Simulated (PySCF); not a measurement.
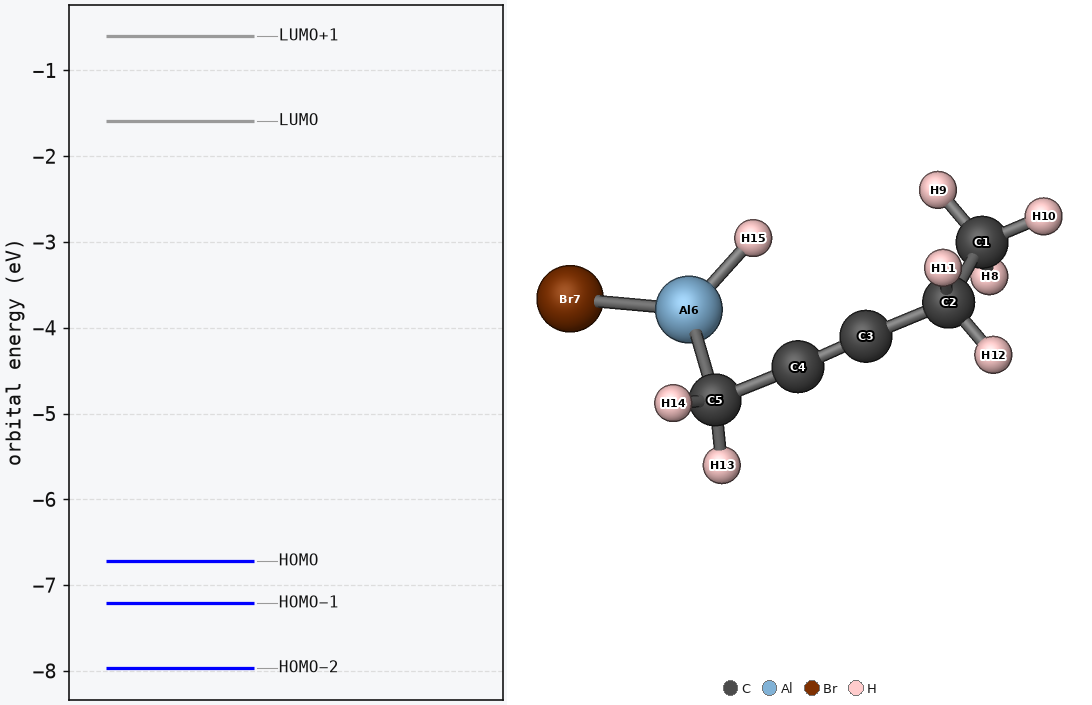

C₅H₈AlBr, SMILES CCC#C[CH2][AlH][Br], singlet. Kohn-Sham orbital energies near the frontier, B3LYP/def2-SVPD, PySCF, at a GFN2-xTB geometry (no frequency check), isolated molecule; empty levels in grey, levels within 0.03 eV side by side.

### Where do the frontier orbitals lie?

HOMO at −6.72 eV, LUMO at −1.59 eV, 5.13 eV apart.

### On which atoms do HOMO and LUMO mostly sit?

HOMO: C3 31 %, C4 29 %, C5 14 %. LUMO: Al6 54 %, Br7 18 %, C5 11 % (Löwdin shares).

### List the levels with the atoms that carry most of them (a dash for levels above zero or within 0.03 eV of another, where shares mean little).

```
orbital  energy (eV)                 Löwdin shares
 LUMO+1        −0.60   Al6 49 %, Br7 21 %, C5 10 %
   LUMO        −1.59   Al6 54 %, Br7 18 %, C5 11 %
   HOMO        −6.72     C3 31 %, C4 29 %, C5 14 %
 HOMO−1        −7.21      C4 37 %, C3 36 %, C5 8 %
 HOMO−2        −7.97  Br7 69 %, Al6 12 %, H15 10 %
```

Caveats: the tight-binding geometry is rougher than a DFT one and adds to the error; spin-orbit coupling is left out, and with Br it can shift these levels and split any degenerate set; one conformer of a flexible molecule; empty levels above zero depend strongly on the basis.

The TDDFT B3LYP/def2-SVPD run behind this (15 atoms in its input) took 54 s (wall time) on one thread of Arm Neoverse V1, with a peak memory of 0.89 GiB. The host was shared with other jobs.
